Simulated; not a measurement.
# CCuP (SMILES P#[C][Cu]): what the fields show

Input file:

```
basis:
  gaussian: {orbitals: def2-TZVPD}
crystal:
  periodic: [false, false, false]
  atoms:
    - symbol: C
      position_ang: [0.000000, 0.000000, -0.088480]
    - symbol: Cu
      position_ang: [0.000000, 0.000000, 1.737479]
    - symbol: P
      position_ang: [0.000000, 0.000000, -1.648999]
hamiltonian: {xc: {name: PBE0}}
output: {forces: true, orbitals: {seedname: orbitals}}
```

Launched as:

```sh
dft run input.yaml --threads 1 --pin off --max-ram 2610MiB --events-out events.jsonl --progress --plain --runs-dir runs
```

Geometry: PBE0-D3(BJ)/def2-SVP.

Level of theory: isolated molecule in a Gaussian basis; Kohn-Sham density functional theory, functional PBE0.

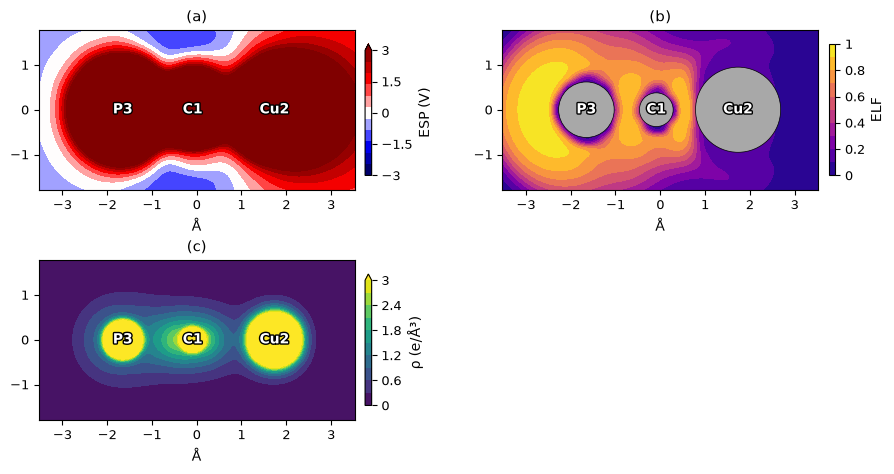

Figure 1. (a) molecular electrostatic potential; (b) ELF; (c) electron density on a plane that holds the molecular axis. Grey discs cover the atomic cores in the ELF map.

Read the bonding off the picture.

Atoms in the plane: C, Cu and P. C–P (1.56 Å): the density is about 1.6 e/Å³ at the midpoint; the ELF peaks at about 0.85 between the atoms: a covalent bond. C–Cu (1.83 Å): the density is about 0.93 e/Å³ at the midpoint; the ELF peaks at about 0.90 in the valence shell of C, 0.6 Å from its nucleus, and is about 0.30 at the midpoint. The ELF also peaks beside P3, away from the bonds: lone-pair regions. In this plane, outside the dense part of the molecule, the potential is most negative (−1.3 V) near C1.

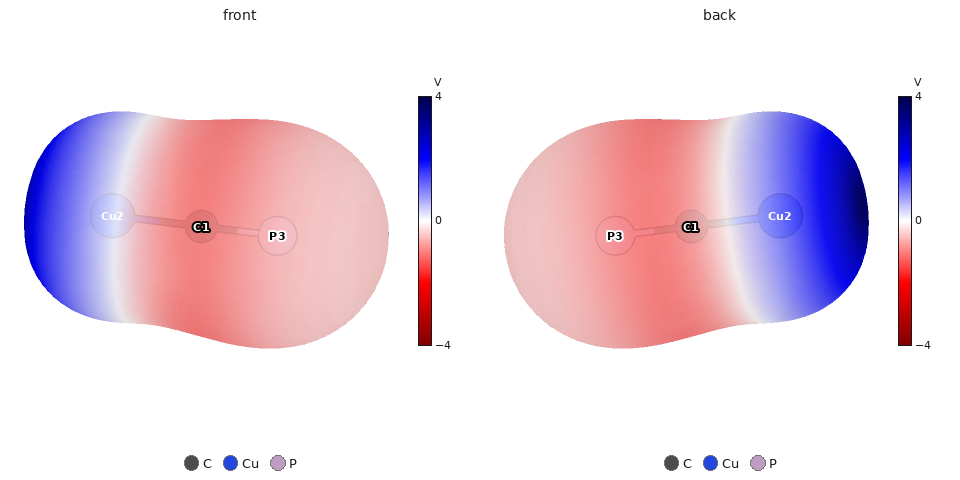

Figure 2. The electrostatic potential painted on the density surface at 0.001 e/bohr³, seen from the front and from behind; red is negative and blue positive.

Describe the electrostatic potential map.

The most negative region (about −1.0 V) lies over C1 and P3, the most positive (about +3.8 V) over Cu2.

What dipole moment does the calculation give?

Its dipole moment is 4.41 D.

The run behind this (3 atoms in its input) needed 6 s of wall time on one thread of AMD EPYC 7R43 (Zen 3). The host was shared with other jobs. The program was a development build.
